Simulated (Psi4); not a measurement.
# HF/cc-pVTZ run of MgHSCl (SMILES [SH][Mg][Cl])

What is the vertical ionisation energy of MgHSCl at HF/cc-pVTZ? 

The results are computed with Psi4 1.11.

2 further runs of the same task are left out: 1 that didn't finish, 1 set aside as unsound or not needed.

### Step 1. Starting point

MgHSCl has 4 atoms, charge 0, and is taken as a singlet. SMILES: `[SH][Mg][Cl]`. Geometry: relaxed at PBE0-D4/def2-TZVP.

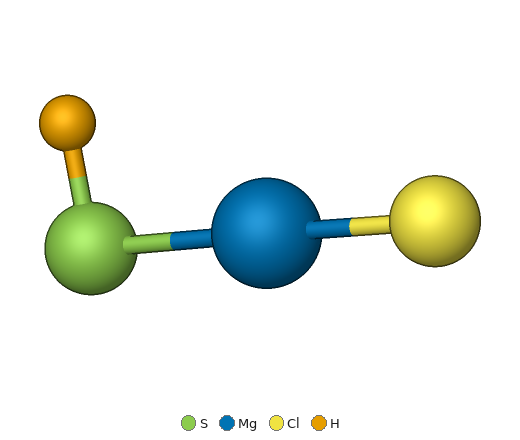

Viewed from a chosen angle; sulfur green, magnesium blue, chlorine yellow, hydrogen amber.

### Step 2. Energy and forces at HF/cc-pVTZ

File clhmgs.py:

```python
import psi4

psi4.set_memory(1600000000)
psi4.set_num_threads(1)
psi4.set_output_file('output.dat', False)

molecule = psi4.geometry("""
0 1
S     -0.60433441     2.97121639    -0.97188615
Mg    -0.45617989    -1.24003828    -0.10469083
Cl    -0.35791413    -5.27460356     0.69636408
H      1.52368617     3.42947497     0.34147351
units bohr
symmetry c1
""")

options = {'basis': 'cc-pVTZ', 'puream': True, 'e_convergence': 1e-09, 'd_convergence': 1e-08, 'scf_type': 'pk'}
psi4.set_options(options)

result = psi4.gradient("hf", molecule=molecule)
print('gradient / Eh bohr^-1')
print(result.np.round(6))
for k, v in sorted(psi4.core.scalar_variables().items()):
    print(f'{k:45s} {v:18.10f}')
```

Command:

```
$ python clhmgs.py
```

output.dat:

```text
[...]
  Running in c1 symmetry.
[...]
  Nuclear repulsion =  137.084831835941088
[...]
  Multiplicity = 1
[...]
  Nalpha       = 23
  Nbeta        = 23
[...]
    Number of basis functions: 116
[...]
   @RHF iter   1: -1057.33096172518844   -7.04364e-01   2.94800e-03 DIIS/ADIIS
[...]
   @RHF iter  10: -1057.40140946626843   -5.20686e-11   9.76270e-09 DIIS
[...]
    Orbital Energies [Eh]
    ---------------------
    Doubly Occupied:
       1A   -104.795744     2A    -91.932869     3A    -49.081028
       4A    -10.522171     5A     -8.936566     6A     -7.988425
       7A     -7.987853     8A     -7.987846     9A     -6.617879
      10A     -6.616791    11A     -6.616196    12A     -3.821917
      13A     -2.342777    14A     -2.342368    15A     -2.341002
      16A     -1.043819    17A     -0.932152    18A     -0.529955
      19A     -0.488919    20A     -0.446060    21A     -0.446006
      22A     -0.411473    23A     -0.372364
[...]
  @RHF Final Energy: -1057.40140946626843
   => Energetics <=
    Nuclear Repulsion Energy =            137.0848318359410882
    One-Electron Energy =               -1739.7681184660632425
    Two-Electron Energy =                 545.2818771638537783
    Total Energy =                      -1057.4014094662684329
[...]
 Multipole Moments:
 ------------------------------------------------------------------------------------
     Multipole            Electronic (a.u.)      Nuclear  (a.u.)        Total (a.u.)
 ------------------------------------------------------------------------------------
 L = 1.  Multiply by 2.5417464519 to convert [e a0] to [Debye]
 Dipole X            :         -0.7027875            0.9322652            0.2294777
 Dipole Y            :         -4.0741204            4.3303694            0.2562490
 Dipole Z            :          0.2834927           -0.1790903            0.1044024
 Magnitude           :                                                    0.3594766
[...]
  -Total Gradient:
     Atom            X                  Y                   Z
    ------   -----------------  -----------------  -----------------
       1       -0.005195860379    -0.003062507418    -0.002853721207
       2        0.000796688902     0.001111603141     0.000323937938
       3       -0.000180883517     0.002168869042    -0.000517093968
       4        0.004580054993    -0.000217964745     0.003046877231
[...]
```

The script printed:

```text
gradient / Eh bohr^-1
[[-0.005196 -0.003063 -0.002854]
 [ 0.000797  0.001112  0.000324]
 [-0.000181  0.002169 -0.000517]
 [ 0.00458  -0.000218  0.003047]]
CURRENT ENERGY                                  -1057.4014094663
CURRENT REFERENCE ENERGY                        -1057.4014094663
DD SOLVATION ENERGY                                 0.0000000000
HF KINETIC ENERGY                                1057.4716632403
HF POTENTIAL ENERGY                             -2114.8730727065
HF TOTAL ENERGY                                 -1057.4014094663
HF VIRIAL RATIO                                     1.9999335644
NUCLEAR REPULSION ENERGY                          137.0848318359
ONE-ELECTRON ENERGY                             -1739.7681184661
PCM POLARIZATION ENERGY                             0.0000000000
PE ENERGY                                           0.0000000000
SCF ITERATION ENERGY                            -1057.4014094663
SCF ITERATIONS                                     10.0000000000
SCF TOTAL ENERGY                                -1057.4014094663
TWO-ELECTRON ENERGY                               545.2818771639
```

It took 78 s on 1 thread of Intel Xeon 6975P-C (Granite Rapids), shared host; peak memory 0.91 GiB.

### Step 3. The doublet cation: the energy at UHF/cc-pVTZ

File clhmgs.dat:

```
memory 1.6 GB

molecule system {
  1 2
  S     -0.319800     1.572300    -0.514300
  Mg    -0.241400    -0.656200    -0.055400
  Cl    -0.189400    -2.791200     0.368500
  H      0.806300     1.814800     0.180700
  symmetry c1
}

set {
  basis         cc-pVTZ
  reference     uhf
  puream        true
  e_convergence 1e-09
  d_convergence 1e-08
  scf_type      pk
  maxiter       200
}

energy_value, wavefunction = energy("scf", return_wfn=True)
oeprop(wavefunction, "MAYER_INDICES", "DIPOLE", "LOWDIN_CHARGES")
```

Command:

```
$ psi4 -n 1 clhmgs.dat clhmgs.out
```

clhmgs.out:

```text
[...]
  Running in c1 symmetry.
[...]
  Nuclear repulsion =  137.084831854786188
[...]
  Multiplicity = 2
[...]
  Nalpha       = 23
  Nbeta        = 22
[...]
    Number of basis functions: 116
[...]
   @UHF iter   1: -1057.02048018160554   -3.93883e-01   2.46551e-03 DIIS/ADIIS
[...]
   @UHF iter  13: -1057.08159522270921   -1.20508e-11   6.31627e-09 DIIS
[...]
   @S^2 Observed:                7.630184396E-01
[...]
    Orbital Energies [Eh]
    ---------------------
    Alpha Occupied:
       1A   -104.939674     2A    -92.286686     3A    -49.297021
       4A    -10.664758     5A     -9.288609     6A     -8.130906
       7A     -8.130238     8A     -8.130216     9A     -6.984131
      10A     -6.965329    11A     -6.964195    12A     -4.036553
      13A     -2.557141    14A     -2.556988    15A     -2.556031
      16A     -1.291408    17A     -1.181315    18A     -0.841136
      19A     -0.761555    20A     -0.733971    21A     -0.622766
      22A     -0.581703    23A     -0.581652
    Alpha Virtual:
      24A     -0.161660    25A     -0.117947    26A     -0.111136
[...]
  @UHF Final Energy: -1057.08159522270921
   => Energetics <=
    Nuclear Repulsion Energy =            137.0848318547861879
    One-Electron Energy =               -1729.1309645557021213
    Two-Electron Energy =                 534.9645374782066938
    Total Energy =                      -1057.0815952227092112
  UHF NO Occupations:
  HONO-2 :   21  A 1.9995253
  HONO-1 :   22  A 1.9943268
[...]
 Multipole Moments:
 ------------------------------------------------------------------------------------
     Multipole            Electronic (a.u.)      Nuclear  (a.u.)        Total (a.u.)
 ------------------------------------------------------------------------------------
 L = 1.  Multiply by 2.5417464519 to convert [e a0] to [Debye]
 Dipole X            :         -0.6564985            0.9322652            0.2757666
 Dipole Y            :         -0.7668834            4.3303694            3.5634861
 Dipole Z            :         -0.2903784           -0.1790903           -0.4694687
 Magnitude           :                                                    3.6048413
[...]
```

It took 27 s on 1 thread of Intel Xeon 6975P-C (Granite Rapids), shared host; peak memory 0.91 GiB.

### Step 4. Outcome

At HF/cc-pVTZ:

```
                                          quantity           value
                      singlet MgHSCl: total energy  -1057.40141 Eh
                     singlet MgHSCl: dipole moment          0.91 D
                       singlet MgHSCl: HOMO energy       -10.13 eV
                       singlet MgHSCl: LUMO energy         0.63 eV
                     singlet MgHSCl: HOMO–LUMO gap        10.76 eV
          singlet MgHSCl: largest force on an atom      0.343 eV/Å
                      doublet cation: total energy  -1057.08160 Eh
doublet cation: HOMO energy (highest over α and β)       -15.82 eV
 doublet cation: LUMO energy (lowest over α and β)        -7.55 eV
                              doublet cation: ⟨S²⟩           0.763
vertical ionisation energy (to the doublet cation)        8.703 eV
```

**Reading.** The vertical ionisation energy comes to 8.70 eV (840 kJ/mol). The largest force (singlet MgHSCl) is 0.34 eV/Å: the shape isn't a stationary point for this species at this level. The negative HOMO energy of the first species, 10.13 eV, lies 1.43 eV above that difference.
